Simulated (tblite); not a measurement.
**C$_{7}$H$_{13}$FO: saddle-point search**

C$_{7}$H$_{13}$FO, computed with GFN2-xTB saddle search (eigenvector following) and harmonic vibrations, gas phase (tblite 0.8.0).

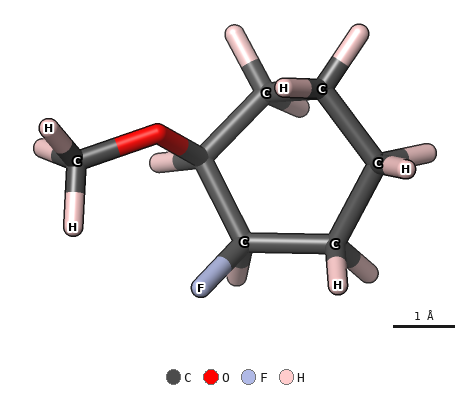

Figure 1. The starting structure (stick view, seen on its broad side). Bond lengths as drawn: C–C 1.52 to 1.55 Å, C–F 1.38 Å, C–H 1.09 to 1.10 Å and C–O 1.41 Å.

## Input file
```
{"job": {"xc": "GFN2-xTB", "basis": "xTB", "kind": "saddle"}, "charge": 0, "multiplicity": 1}
C      2.885604    -0.036336     0.142369
O      1.567394    -0.421058     0.446240
C      0.643811    -0.343838    -0.618979
C     -0.435367    -1.391055    -0.350485
C     -1.123268    -1.019171     0.955816
C     -2.019843     0.193355     0.735856
C     -1.396110     1.296085    -0.143850
C     -0.007679     1.059960    -0.770146
F      0.858047     2.013336    -0.262690
H      2.976903     1.041319    -0.015672
H      3.487210    -0.323364     1.003229
H      3.252984    -0.559642    -0.749609
H      1.171750    -0.575993    -1.558302
H     -1.147271    -1.410339    -1.177559
H      0.039523    -2.368595    -0.270729
H     -0.349164    -0.797954     1.690740
H     -1.722865    -1.850487     1.329926
H     -2.942329    -0.144908     0.257696
H     -2.295681     0.615938     1.702117
H     -1.290218     2.204740     0.451921
H     -2.089168     1.529980    -0.953345
H     -0.064263     1.288028    -1.844546
```

The first line tells a small driver script what to run in tblite; the rest is the geometry in Å.

Hardware: 1 CPU thread, shared host.

Command:
```bash
OMP_NUM_THREADS=1 python <driver script> task.json out
```

## The program's output
```
step      E/eV     max force
  0    -827.63295   0.1585
  1    -827.63247   0.0725
  2    -827.63411   0.1424
  3    -827.63300   0.0377
  4    -827.63442   0.0367
  5    -827.63649   0.0525
  6    -827.63858   0.0338
  7    -827.64058   0.0870
  8    -827.63960   0.0106
  9    -827.64085   0.0263
 10    -827.64204   0.0299
 11    -827.64320   0.0152
 12    -827.64458   0.0472
 13    -827.64382   0.0064
 14    -827.64463   0.0154
 15    -827.64543   0.0175
 16    -827.64623   0.0097
 17    -827.64731   0.0271
 18    -827.64668   0.0052
 19    -827.64730   0.0097
 20    -827.64793   0.0109
 21    -827.64858   0.0063
 22    -827.64948   0.0164
 23    -827.65043   0.0186
 24    -827.65143   0.0186
 25    -827.65285   0.0291
 26    -827.65442   0.0182
 27    -827.65643   0.0565
 28    -827.65533   0.0073
 29    -827.65657   0.0187
 30    -827.65784   0.0200
 31    -827.65913   0.0116
 32    -827.66075   0.0337
 33    -827.65984   0.0061
 34    -827.66078   0.0112
 35    -827.66168   0.0126
 36    -827.66254   0.0072
 37    -827.66357   0.0192
 38    -827.66443   0.0225
 39    -827.66507   0.0226
 40    -827.66545   0.0237
 41    -827.66560   0.0041
 42    -827.66561   0.0017
lowest wavenumbers (cm-1): -89.4 53.6 138.6 183.3 272.5 281.3
```

## Trajectory as extended XYZ (Å, eV, eV/Å), 12 frames, from step=0 to step=42
```
22
Properties=species:S:1:pos:R:3:forces:R:3 step=0 energy=-827.63295
C     2.8856   -0.0363    0.1424    0.0030   0.0050  -0.0070
O     1.5674   -0.4211    0.4462   -0.0030   0.0180  -0.0110
C     0.6438   -0.3438   -0.6190    0.0260   0.0150   0.0570
C    -0.4354   -1.3911   -0.3505    0.0000  -0.0060   0.0060
C    -1.1233   -1.0192    0.9558   -0.0100   0.0140  -0.0060
C    -2.0198    0.1934    0.7359   -0.0330  -0.0200  -0.0590
C    -1.3961    1.2961   -0.1438    0.0720   0.0550   0.1300
C    -0.0077    1.0600   -0.7701   -0.0550  -0.0510  -0.1190
F     0.8580    2.0133   -0.2627    0.0020  -0.0010   0.0010
H     2.9769    1.0413   -0.0157    0.0020   0.0080  -0.0080
H     3.4872   -0.3234    1.0032   -0.0090  -0.0040   0.0020
H     3.2530   -0.5596   -0.7496    0.0080  -0.0180   0.0060
H     1.1717   -0.5760   -1.5583   -0.0090   0.0030  -0.0150
H    -1.1473   -1.4103   -1.1776   -0.0040  -0.0100   0.0120
H     0.0395   -2.3686   -0.2707    0.0170  -0.0030   0.0070
H    -0.3492   -0.7980    1.6907   -0.0100   0.0030  -0.0120
H    -1.7229   -1.8505    1.3299    0.0020   0.0070  -0.0130
H    -2.9423   -0.1449    0.2577    0.0100  -0.0090  -0.0090
H    -2.2957    0.6159    1.7021   -0.0160  -0.0040   0.0090
H    -1.2902    2.2047    0.4519   -0.0110   0.0020  -0.0020
H    -2.0892    1.5300   -0.9533    0.0130  -0.0060   0.0160
H    -0.0643    1.2880   -1.8445    0.0030   0.0040   0.0130
22
Properties=species:S:1:pos:R:3:forces:R:3 step=3 energy=-827.63300
C     2.9016   -0.0601    0.1047    0.0110   0.0040  -0.0070
O     1.5835   -0.4197    0.4361    0.0060   0.0060  -0.0090
C     0.6428   -0.3319   -0.6130    0.0070   0.0080   0.0090
C    -0.4292   -1.3851   -0.3387    0.0000  -0.0010   0.0020
C    -1.1271   -1.0099    0.9608   -0.0020   0.0030   0.0000
C    -2.0364    0.1901    0.7275   -0.0060  -0.0040  -0.0120
C    -1.4147    1.2919   -0.1542    0.0180   0.0230   0.0140
C     0.0005    1.0816   -0.7272   -0.0040   0.0110  -0.0220
F     0.8460    1.9990   -0.1241   -0.0240  -0.0260  -0.0130
H     2.9947    1.0036   -0.1350   -0.0020  -0.0280   0.0020
H     3.4998   -0.2815    0.9875   -0.0080   0.0050  -0.0220
H     3.2701   -0.6528   -0.7439   -0.0060   0.0120   0.0220
H     1.1515   -0.5537   -1.5654   -0.0040   0.0020   0.0000
H    -1.1385   -1.4217   -1.1673    0.0010  -0.0030   0.0040
H     0.0583   -2.3558   -0.2477    0.0030   0.0010   0.0030
H    -0.3589   -0.7734    1.6969   -0.0030   0.0030  -0.0020
H    -1.7187   -1.8454    1.3378    0.0010   0.0020   0.0000
H    -2.9503   -0.1611    0.2428    0.0030  -0.0030  -0.0050
H    -2.3251    0.6135    1.6900   -0.0070  -0.0020  -0.0020
H    -1.3618    2.2211    0.4165   -0.0020  -0.0130  -0.0090
H    -2.0834    1.4780   -0.9965    0.0160  -0.0010   0.0140
H    -0.0045    1.3733   -1.7878    0.0030  -0.0020   0.0330
22
Properties=species:S:1:pos:R:3:forces:R:3 step=7 energy=-827.64058
C     2.9342   -0.0749    0.0039    0.0010  -0.0060   0.0010
O     1.6399   -0.4525    0.4019    0.0050   0.0030  -0.0210
C     0.6399   -0.3409   -0.5887    0.0100   0.0010   0.0000
C    -0.4147   -1.3972   -0.2642   -0.0020  -0.0010   0.0060
C    -1.1516   -0.9685    0.9965   -0.0190   0.0140  -0.0010
C    -2.1017    0.1675    0.6437   -0.0350  -0.0020   0.0110
C    -1.4195    1.3032   -0.1430   -0.0190   0.0010   0.0050
C     0.0234    1.0924   -0.6427    0.0110   0.0090  -0.0010
F     0.8428    1.9409    0.0849   -0.0190  -0.0200  -0.0140
H     3.0010    0.9899   -0.2372    0.0010  -0.0070   0.0020
H     3.5809   -0.2900    0.8531   -0.0090   0.0040  -0.0170
H     3.2656   -0.6608   -0.8645   -0.0080   0.0080   0.0110
H     1.0878   -0.5569   -1.5733   -0.0060   0.0040   0.0110
H    -1.1099   -1.5018   -1.0998    0.0110  -0.0010   0.0160
H     0.0989   -2.3472   -0.1118   -0.0080   0.0150   0.0010
H    -0.4148   -0.6446    1.7327   -0.0190  -0.0030  -0.0190
H    -1.7173   -1.8016    1.4164    0.0020   0.0070  -0.0010
H    -2.9161   -0.2438    0.0377    0.0640   0.0300   0.0450
H    -2.5483    0.5726    1.5557    0.0300  -0.0300  -0.0760
H    -1.3773    2.1985    0.4808   -0.0070  -0.0170  -0.0070
H    -2.0385    1.5493   -1.0077    0.0130  -0.0040   0.0210
H     0.0954    1.4661   -1.6744    0.0020  -0.0070   0.0260
22
Properties=species:S:1:pos:R:3:forces:R:3 step=11 energy=-827.64320
C     2.9431   -0.0733   -0.0318    0.0010  -0.0010  -0.0010
O     1.6602   -0.4633    0.3893    0.0020   0.0000  -0.0040
C     0.6390   -0.3466   -0.5779    0.0020   0.0000   0.0000
C    -0.4083   -1.4040   -0.2333    0.0000  -0.0010   0.0020
C    -1.1673   -0.9567    1.0070   -0.0030   0.0030  -0.0010
C    -2.1196    0.1611    0.6108   -0.0060   0.0000   0.0000
C    -1.4164    1.3088   -0.1347   -0.0040   0.0010   0.0020
C     0.0315    1.0922   -0.6171    0.0020   0.0010   0.0010
F     0.8443    1.9203    0.1395   -0.0030  -0.0030   0.0000
H     2.9997    0.9950   -0.2593    0.0000  -0.0010   0.0000
H     3.6094   -0.2964    0.7994   -0.0010   0.0000  -0.0050
H     3.2574   -0.6453   -0.9151   -0.0020   0.0020   0.0000
H     1.0640   -0.5628   -1.5724   -0.0020   0.0000   0.0020
H    -1.0936   -1.5388   -1.0723    0.0030  -0.0010   0.0050
H     0.1157   -2.3429   -0.0530   -0.0010   0.0040   0.0020
H    -0.4472   -0.6094    1.7481   -0.0040   0.0010  -0.0020
H    -1.7320   -1.7863    1.4345    0.0000   0.0010   0.0010
H    -2.8927   -0.2635   -0.0350    0.0110   0.0040   0.0050
H    -2.6184    0.5569    1.4968    0.0030  -0.0050  -0.0140
H    -1.3718    2.1845    0.5155   -0.0010  -0.0040  -0.0010
H    -2.0208    1.5870   -0.9994    0.0030   0.0000   0.0040
H     0.1243    1.4838   -1.6396    0.0010   0.0000   0.0050
22
Properties=species:S:1:pos:R:3:forces:R:3 step=15 energy=-827.64543
C     2.9524   -0.0705   -0.0710    0.0000  -0.0010  -0.0010
O     1.6826   -0.4747    0.3755    0.0020   0.0000  -0.0050
C     0.6380   -0.3531   -0.5656    0.0020  -0.0010   0.0000
C    -0.4010   -1.4119   -0.1986   -0.0010  -0.0020   0.0020
C    -1.1859   -0.9448    1.0178   -0.0030   0.0020  -0.0020
C    -2.1386    0.1545    0.5743   -0.0060   0.0010  -0.0010
C    -1.4123    1.3151   -0.1249   -0.0060   0.0010   0.0020
C     0.0405    1.0914   -0.5897    0.0010   0.0010   0.0010
F     0.8469    1.8986    0.1961   -0.0020  -0.0030   0.0000
H     2.9979    1.0016   -0.2825    0.0000  -0.0010   0.0000
H     3.6407   -0.3033    0.7394   -0.0020   0.0010  -0.0050
H     3.2472   -0.6263   -0.9714   -0.0020   0.0020   0.0010
H     1.0379   -0.5701   -1.5706   -0.0020   0.0010   0.0030
H    -1.0741   -1.5813   -1.0413    0.0040  -0.0010   0.0060
H     0.1347   -2.3374    0.0138   -0.0030   0.0050   0.0020
H    -0.4854   -0.5732    1.7659   -0.0040   0.0000  -0.0030
H    -1.7514   -1.7707    1.4513   -0.0010   0.0010   0.0000
H    -2.8667   -0.2828   -0.1142    0.0120   0.0060   0.0070
H    -2.6929    0.5404    1.4314    0.0050  -0.0050  -0.0160
H    -1.3645    2.1679    0.5552   -0.0020  -0.0060  -0.0020
H    -2.0008    1.6298   -0.9880    0.0040  -0.0010   0.0070
H     0.1548    1.5008   -1.6030    0.0010   0.0000   0.0040
22
Properties=species:S:1:pos:R:3:forces:R:3 step=19 energy=-827.64730
C     2.9595   -0.0671   -0.1050    0.0000  -0.0010  -0.0010
O     1.7016   -0.4836    0.3633    0.0010   0.0000  -0.0030
C     0.6371   -0.3586   -0.5543    0.0010  -0.0010   0.0000
C    -0.3943   -1.4186   -0.1675    0.0000  -0.0010   0.0020
C    -1.2039   -0.9356    1.0258   -0.0020   0.0010  -0.0010
C    -2.1528    0.1494    0.5422   -0.0030   0.0000  -0.0010
C    -1.4077    1.3205   -0.1151   -0.0030   0.0010   0.0010
C     0.0483    1.0905   -0.5668    0.0010   0.0000   0.0010
F     0.8500    1.8808    0.2407   -0.0010  -0.0020   0.0010
H     2.9956    1.0080   -0.3026    0.0000  -0.0010  -0.0010
H     3.6664   -0.3074    0.6868    0.0000   0.0000  -0.0040
H     3.2369   -0.6091   -1.0192   -0.0010   0.0010   0.0000
H     1.0149   -0.5765   -1.5678   -0.0010   0.0000   0.0020
H    -1.0550   -1.6198   -1.0131    0.0030  -0.0010   0.0040
H     0.1518   -2.3308    0.0741   -0.0010   0.0030   0.0020
H    -0.5219   -0.5458    1.7817   -0.0030   0.0010  -0.0010
H    -1.7722   -1.7584    1.4615   -0.0010   0.0010   0.0000
H    -2.8409   -0.2959   -0.1810    0.0060   0.0030   0.0030
H    -2.7523    0.5264    1.3723    0.0020  -0.0030  -0.0090
H    -1.3575    2.1514    0.5914   -0.0010  -0.0030   0.0000
H    -1.9829    1.6678   -0.9746    0.0020   0.0000   0.0040
H     0.1794    1.5127   -1.5727    0.0010   0.0000   0.0030
22
Properties=species:S:1:pos:R:3:forces:R:3 step=22 energy=-827.64948
C     2.9666   -0.0624   -0.1435    0.0000  -0.0010  -0.0010
O     1.7228   -0.4926    0.3496    0.0010   0.0010  -0.0050
C     0.6361   -0.3647   -0.5411    0.0020  -0.0010   0.0000
C    -0.3862   -1.4263   -0.1314   -0.0010  -0.0030   0.0020
C    -1.2259   -0.9265    1.0336   -0.0020   0.0020  -0.0030
C    -2.1672    0.1442    0.5053   -0.0060   0.0010  -0.0020
C    -1.4016    1.3269   -0.1024   -0.0060   0.0020   0.0020
C     0.0569    1.0892   -0.5421    0.0010   0.0000   0.0020
F     0.8547    1.8623    0.2860   -0.0010  -0.0020   0.0000
H     2.9926    1.0157   -0.3261    0.0000  -0.0010   0.0000
H     3.6942   -0.3105    0.6269   -0.0020   0.0010  -0.0050
H     3.2238   -0.5896   -1.0723   -0.0020   0.0020   0.0010
H     0.9889   -0.5842   -1.5635   -0.0020   0.0010   0.0030
H    -1.0311   -1.6652   -0.9796    0.0050  -0.0010   0.0080
H     0.1718   -2.3214    0.1450   -0.0030   0.0070   0.0010
H    -0.5666   -0.5182    1.8000   -0.0050   0.0000  -0.0030
H    -1.7995   -1.7459    1.4688   -0.0010   0.0010   0.0000
H    -2.8091   -0.3077   -0.2558    0.0110   0.0060   0.0080
H    -2.8156    0.5107    1.3030    0.0070  -0.0050  -0.0140
H    -1.3482    2.1303    0.6352   -0.0020  -0.0070  -0.0030
H    -1.9622    1.7128   -0.9553    0.0040  -0.0010   0.0070
H     0.2048    1.5232   -1.5406    0.0010   0.0000   0.0030
22
Properties=species:S:1:pos:R:3:forces:R:3 step=26 energy=-827.65442
C     2.9770   -0.0521   -0.2181    0.0000  -0.0020  -0.0010
O     1.7621   -0.5055    0.3237    0.0010   0.0010  -0.0050
C     0.6340   -0.3752   -0.5133    0.0020  -0.0020   0.0000
C    -0.3689   -1.4401   -0.0578   -0.0020  -0.0040   0.0020
C    -1.2735   -0.9125    1.0441   -0.0020   0.0010  -0.0050
C    -2.1886    0.1357    0.4309   -0.0050   0.0020  -0.0030
C    -1.3871    1.3392   -0.0717   -0.0080   0.0030   0.0030
C     0.0729    1.0870   -0.4979    0.0010   0.0000   0.0020
F     0.8680    1.8341    0.3564    0.0000  -0.0010   0.0010
H     2.9864    1.0304   -0.3743    0.0000  -0.0010  -0.0010
H     3.7432   -0.3127    0.5097   -0.0020   0.0010  -0.0060
H     3.1925   -0.5537   -1.1713   -0.0020   0.0020   0.0010
H     0.9381   -0.5992   -1.5507   -0.0020   0.0010   0.0030
H    -0.9763   -1.7582   -0.9079    0.0070   0.0000   0.0110
H     0.2122   -2.2944    0.2914   -0.0050   0.0090   0.0010
H    -0.6648   -0.4745    1.8358   -0.0060   0.0000  -0.0040
H    -1.8627   -1.7266    1.4684   -0.0010   0.0010  -0.0010
H    -2.7354   -0.3211   -0.3984    0.0110   0.0070   0.0100
H    -2.9251    0.4803    1.1591    0.0090  -0.0050  -0.0150
H    -1.3276    2.0790    0.7297   -0.0020  -0.0090  -0.0050
H    -1.9209    1.8055   -0.9015    0.0050  -0.0020   0.0090
H     0.2443    1.5345   -1.4864    0.0010   0.0000   0.0020
22
Properties=species:S:1:pos:R:3:forces:R:3 step=30 energy=-827.65784
C     2.9814   -0.0459   -0.2628    0.0000  -0.0020  -0.0010
O     1.7844   -0.5101    0.3090    0.0010   0.0010  -0.0050
C     0.6326   -0.3802   -0.4953    0.0020  -0.0030   0.0000
C    -0.3574   -1.4470   -0.0112   -0.0030  -0.0060   0.0030
C    -1.3049   -0.9063    1.0472   -0.0010   0.0000  -0.0060
C    -2.1974    0.1315    0.3846   -0.0050   0.0040  -0.0040
C    -1.3770    1.3465   -0.0491   -0.0120   0.0050   0.0050
C     0.0817    1.0864   -0.4737   -0.0010   0.0000   0.0020
F     0.8789    1.8232    0.3874    0.0010   0.0000   0.0010
H     2.9830    1.0385   -0.4058    0.0000  -0.0010  -0.0010
H     3.7696   -0.3127    0.4387   -0.0030   0.0010  -0.0060
H     3.1699   -0.5351   -1.2281   -0.0020   0.0020   0.0010
H     0.9077   -0.6081   -1.5401   -0.0020   0.0000   0.0030
H    -0.9374   -1.8165   -0.8598    0.0090   0.0020   0.0140
H     0.2370   -2.2713    0.3852   -0.0070   0.0120  -0.0010
H    -0.7313   -0.4543    1.8572   -0.0070  -0.0010  -0.0060
H    -1.9061   -1.7184    1.4584    0.0000   0.0010  -0.0020
H    -2.6833   -0.3236   -0.4827    0.0130   0.0080   0.0130
H    -2.9831    0.4622    1.0666    0.0110  -0.0050  -0.0160
H    -1.3138    2.0408    0.7921   -0.0030  -0.0130  -0.0100
H    -1.8957    1.8642   -0.8580    0.0080  -0.0050   0.0140
H     0.2611    1.5364   -1.4596    0.0000   0.0000   0.0010
22
Properties=species:S:1:pos:R:3:forces:R:3 step=34 energy=-827.66078
C     2.9837   -0.0412   -0.3003    0.0000  -0.0010  -0.0010
O     1.8020   -0.5120    0.2974    0.0010   0.0000  -0.0030
C     0.6314   -0.3832   -0.4792    0.0010  -0.0020   0.0010
C    -0.3470   -1.4515    0.0295   -0.0010  -0.0040   0.0030
C    -1.3329   -0.9026    1.0475    0.0000   0.0000  -0.0030
C    -2.2021    0.1288    0.3449   -0.0020   0.0020  -0.0030
C    -1.3679    1.3521   -0.0273   -0.0060   0.0020   0.0030
C     0.0885    1.0867   -0.4549    0.0000   0.0000   0.0020
F     0.8898    1.8188    0.4062    0.0000   0.0000   0.0010
H     2.9805    1.0443   -0.4345    0.0000   0.0000  -0.0010
H     3.7896   -0.3125    0.3790   -0.0010   0.0010  -0.0040
H     3.1487   -0.5224   -1.2739   -0.0010   0.0010   0.0000
H     0.8823   -0.6152   -1.5293   -0.0010   0.0000   0.0020
H    -0.9003   -1.8664   -0.8159    0.0060   0.0010   0.0090
H     0.2577   -2.2464    0.4675   -0.0040   0.0070   0.0010
H    -0.7921   -0.4415    1.8746   -0.0050  -0.0010  -0.0030
H    -1.9451   -1.7143    1.4430   -0.0010   0.0010  -0.0010
H    -2.6344   -0.3219   -0.5520    0.0070   0.0040   0.0060
H    -3.0264    0.4473    0.9855    0.0060  -0.0030  -0.0090
H    -1.3018    2.0035    0.8472   -0.0010  -0.0070  -0.0040
H    -1.8743    1.9142   -0.8138    0.0040  -0.0020   0.0080
H     0.2700    1.5355   -1.4410    0.0000   0.0000   0.0010
22
Properties=species:S:1:pos:R:3:forces:R:3 step=38 energy=-827.66443
C     2.9860   -0.0351   -0.3575   -0.0010  -0.0030   0.0000
O     1.8280   -0.5092    0.2829    0.0010   0.0010  -0.0050
C     0.6303   -0.3855   -0.4521    0.0020  -0.0030   0.0000
C    -0.3295   -1.4558    0.0947   -0.0050  -0.0100   0.0030
C    -1.3797   -0.9007    1.0431    0.0030  -0.0030  -0.0050
C    -2.2053    0.1264    0.2833   -0.0030   0.0070  -0.0040
C    -1.3523    1.3603    0.0122   -0.0130   0.0070   0.0050
C     0.0975    1.0887   -0.4299   -0.0010   0.0010   0.0020
F     0.9105    1.8226    0.4181   -0.0010  -0.0010  -0.0010
H     2.9777    1.0511   -0.4858    0.0000   0.0000  -0.0010
H     3.8178   -0.3096    0.2885   -0.0030   0.0010  -0.0040
H     3.1130   -0.5111   -1.3394   -0.0010   0.0010   0.0030
H     0.8454   -0.6262   -1.5083   -0.0010   0.0000   0.0030
H    -0.8340   -1.9437   -0.7427    0.0110   0.0070   0.0180
H     0.2892   -2.1988    0.6003   -0.0120   0.0150  -0.0060
H    -0.8972   -0.4318    1.9018   -0.0080  -0.0040  -0.0110
H    -2.0111   -1.7144    1.4035    0.0040   0.0030  -0.0030
H    -2.5529   -0.3117   -0.6561    0.0100   0.0090   0.0180
H    -3.0845    0.4258    0.8572    0.0140  -0.0040  -0.0120
H    -1.2796    1.9367    0.9380   -0.0030  -0.0130  -0.0180
H    -1.8412    1.9941   -0.7303    0.0090  -0.0100   0.0160
H     0.2719    1.5280   -1.4215   -0.0010   0.0000   0.0010
22
Properties=species:S:1:pos:R:3:forces:R:3 step=42 energy=-827.66561
C     2.9863   -0.0325   -0.4003    0.0000   0.0000   0.0000
O     1.8461   -0.5025    0.2740    0.0000   0.0000   0.0000
C     0.6298   -0.3844   -0.4305    0.0000   0.0000   0.0000
C    -0.3148   -1.4556    0.1458    0.0000  -0.0010   0.0000
C    -1.4176   -0.9033    1.0341    0.0000   0.0000   0.0000
C    -2.2038    0.1272    0.2380    0.0000   0.0000   0.0000
C    -1.3394    1.3654    0.0467   -0.0010   0.0000   0.0000
C     0.1026    1.0922   -0.4139    0.0000   0.0000   0.0000
F     0.9282    1.8341    0.4139    0.0000   0.0000   0.0000
H     2.9752    1.0531   -0.5333    0.0000   0.0000   0.0000
H     3.8355   -0.3048    0.2234    0.0000   0.0000   0.0000
H     3.0854   -0.5131   -1.3830    0.0000   0.0000   0.0000
H     0.8191   -0.6334   -1.4897    0.0000   0.0000   0.0000
H    -0.7735   -2.0021   -0.6807    0.0010   0.0010   0.0010
H     0.3114   -2.1507    0.7062   -0.0010   0.0010  -0.0010
H    -0.9876   -0.4358    1.9207    0.0000   0.0000  -0.0010
H    -2.0635   -1.7215    1.3563    0.0000   0.0000   0.0000
H    -2.4871   -0.2958   -0.7286    0.0000   0.0000   0.0010
H    -3.1182    0.4128    0.7605    0.0010   0.0000   0.0000
H    -1.2605    1.8787    1.0079    0.0000  -0.0010  -0.0010
H    -1.8162    2.0527   -0.6542    0.0000  -0.0010   0.0010
H     0.2626    1.5193   -1.4133    0.0000   0.0000   0.0000
```

## Results in brief

```tsv
quantity	value
outcome	converged
total energy	−827.6656 eV
point group	C1
wall time	17 s
peak memory	0.19 GiB
```

Hardware: one thread of Arm Neoverse V1. The machine was shared with other jobs.
